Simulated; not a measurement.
# Electron transmission: linear Sn chain; one atom moved sideways, not relaxed

The transmission of a linear Sn chain; one atom moved sideways, not relaxed, at zero bias (PBE). The grey steps count the channels that the perfect lead has open at each energy, the most that could pass. Spin–orbit coupling is left out. Both spins are treated alike.

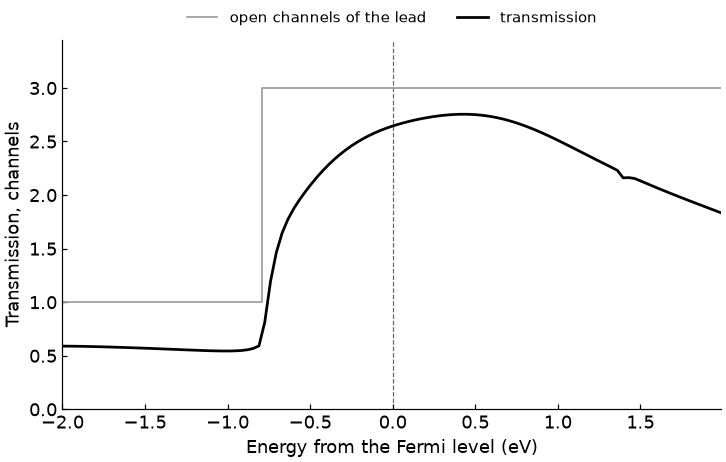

At the Fermi level the lead offers three channels for each spin, of which 2.64 get through. That makes a conductance of 2.64 G₀ (G₀ = 2e²/h). The leads are straight, evenly spaced chains, which a free chain of such atoms needn't be. Between the leads the chain isn't straight: an atom stands 1.2 Å off the axis.

Unless a measurement is named, the values are calculated.

The run (SCF, transmission and DOS, PBE, Sn, 12 atoms, k-mesh 1×1×4, cutoff 420 eV) took 57 s on 4 threads of Arm Neoverse V2, shared host.
